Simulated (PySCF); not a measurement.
C₁₁H₁₀

Input

```
{"job": {"kind": "nmr", "xc": "PBE0", "basis": "pcSseg-1"}, "charge": 0, "multiplicity": 1}
C     -1.534882     2.188108    -2.243358
C     -1.364555     1.273953    -1.483454
C     -1.121470     0.176149    -0.626930
C     -2.013228    -0.229823     0.275403
C     -1.787824    -1.401276     1.174641
C     -0.685516    -2.284855     0.678887
C      0.207353    -1.891228    -0.211443
C      0.223663    -0.501994    -0.788719
C      1.235796     0.292402    -0.099289
C      2.041003     0.946225     0.500931
C      3.027812     1.738048     1.203670
H     -1.699912     2.995201    -2.892675
H     -2.957898     0.287448     0.374830
H     -1.539411    -1.044521     2.183408
H     -2.714356    -1.977529     1.269788
H     -0.655076    -3.286055     1.086228
H      0.994640    -2.550871    -0.547536
H      0.488891    -0.540215    -1.854351
H      2.938283     2.785182     0.914866
H      2.876828     1.654018     2.279828
H      4.030938     1.388576     0.959505
```

Command:

```sh
OMP_NUM_THREADS=1 python probes_run.py task.json out
```

Geometry: GFN2-xTB.

The calculation used PySCF 2.14.0, PBE0/pcSseg-1, SCF density, gas phase, non-relativistic.

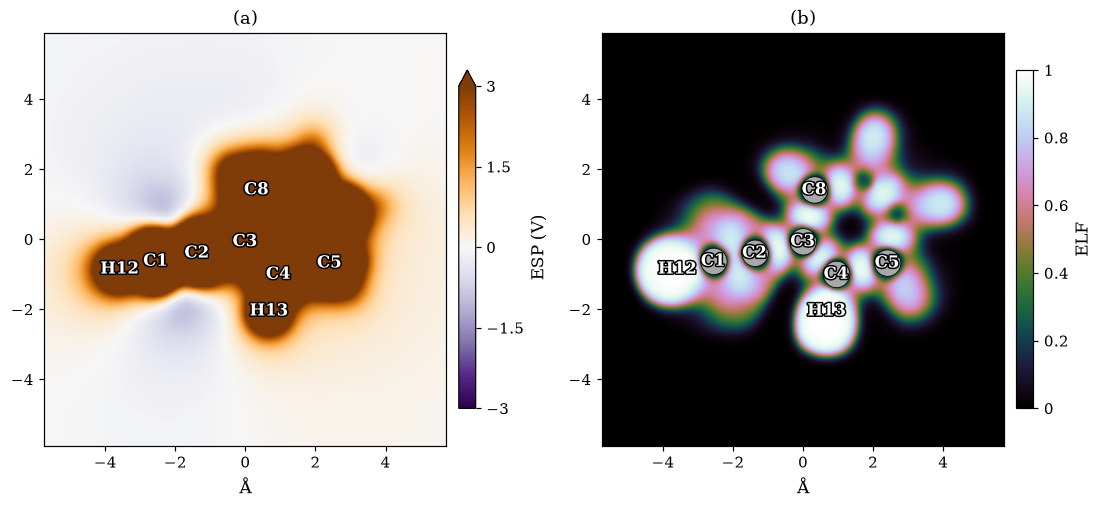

Figure 1. (a) molecular electrostatic potential; (b) ELF on the plane of atoms C3, C4 and H13. Grey discs cover the atomic cores in the ELF map.

Question: Interpret the plot.

Answer: Atoms in the plane: C and H. C–C (1.20 Å): the ELF peaks at about 0.85 between the atoms (a short, multiple covalent bond). C–H (1.05 Å): the ELF climbs to about 1 towards the hydrogen, as it does in any bond to H; an ordinary covalent bond to hydrogen. C–C (1.33 Å): the ELF peaks at about 0.90 between the atoms (a multiple bond). In this plane, outside the dense part of the molecule, the potential is most negative (−0.9 V) near C1.

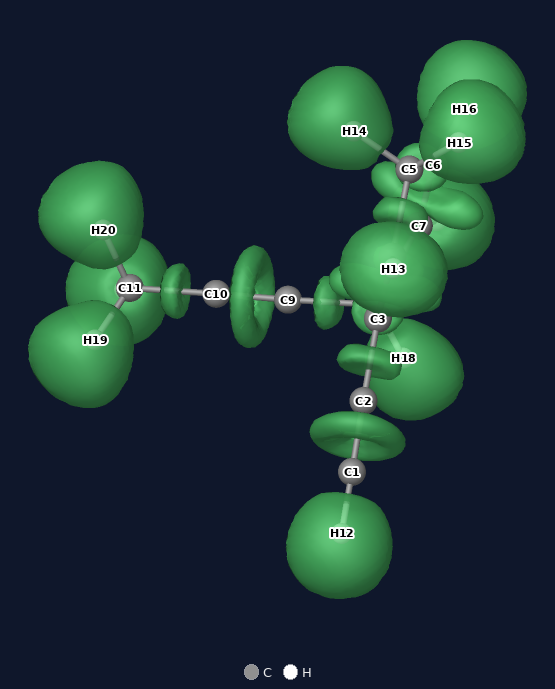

Figure 2. Isosurface of the electron localisation function at 0.85 (green), seen at a tilt. Only the valence region is drawn (cores and ρ < 0.01 e/Å³ removed).

Question: Identify the bonds, lone pairs and shells in this picture.

Answer: At this value the surface marks out eleven regions between bonded C–C atoms (shared pairs) and ten regions around hydrogen nuclei.

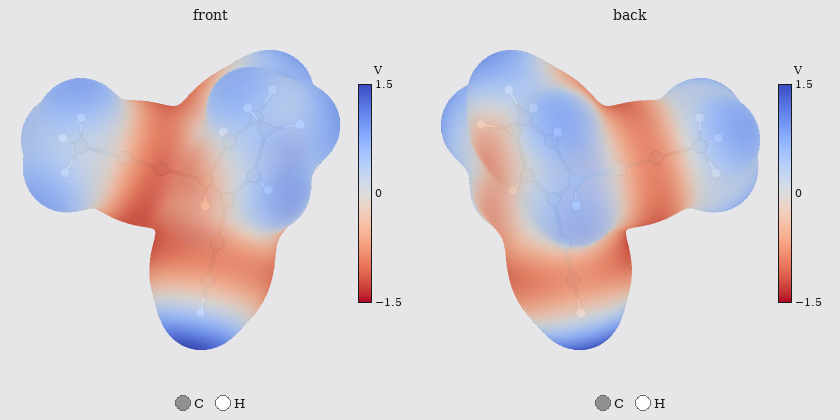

Figure 3. The electrostatic potential painted on the density surface at 0.002 e/bohr³, seen from the front and from behind; red is negative and blue positive.

Question: Where is the surface potential most negative and most positive?

Answer: The most negative region (about −1.2 V) lies over C1, C2, C9 and C10, the most positive (about +1.4 V) over H12.

Question: How polar is the molecule by this calculation?

Answer: Its dipole moment is 1.08 D.

Cost: the PBE0/pcSseg-1 NMR shielding run behind this (21 atoms in its input) took 63 s of wall time on one thread of Arm Neoverse V2, with a peak memory of 1.1 GiB. The host was shared with other jobs.
